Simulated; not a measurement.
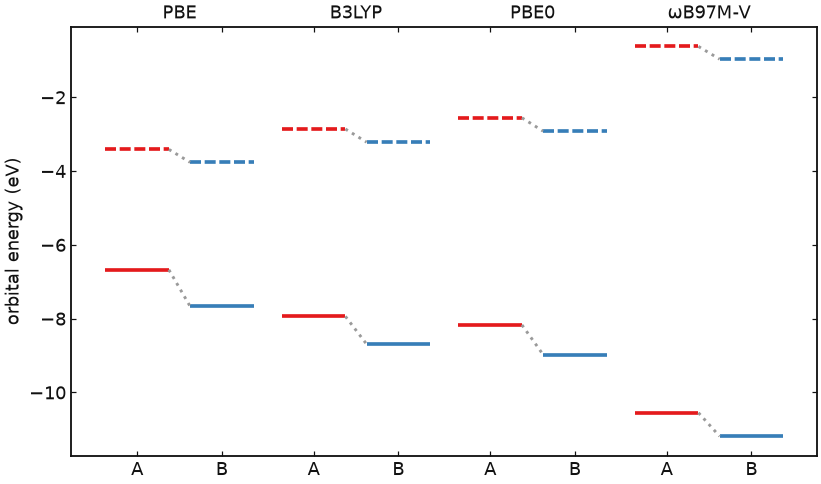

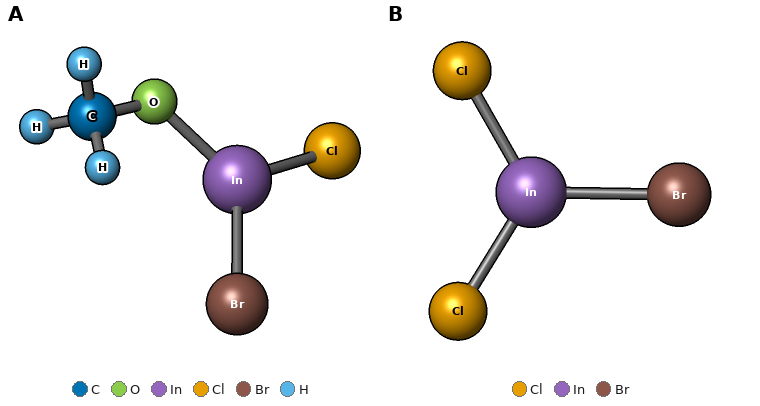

One change: A, CH₃BrClInO (SMILES C[O][In]([Cl])[Br]), becomes B, InBrCl₂ (SMILES [Cl][In]([Cl])[Br]). CH₃O (bound through O) on In is replaced by Cl. HOMO (solid) and LUMO (dashed) computed in def2-TZVPP at PBE0-D4/def2-TZVP geometries, both minima by their frequencies, gas phase.

What does the change do to HOMO and LUMO?

Answer. PBE: the HOMO falls by 0.99 eV, the LUMO falls by 0.35 eV, and the separation goes from 3.26 to 3.90 eV. B3LYP: the HOMO falls by 0.75 eV, the LUMO falls by 0.36 eV, and the separation goes from 5.08 to 5.47 eV. PBE0: the HOMO falls by 0.80 eV, the LUMO falls by 0.36 eV, and the separation goes from 5.61 to 6.06 eV. ωB97M-V: the HOMO falls by 0.64 eV, the LUMO falls by 0.34 eV, and the separation goes from 9.93 to 10.22 eV.

Do the functionals agree on the effect?

Answer. They agree on the direction for both levels; the HOMO shift lies between −0.99 and −0.64 eV and the LUMO shift between −0.36 and −0.34 eV, while the separations themselves differ by up to 6.7 eV between functionals.

Note: core potentials past krypton; spin-orbit coupling is left out, and with In it can shift these values; one conformer of each flexible molecule.
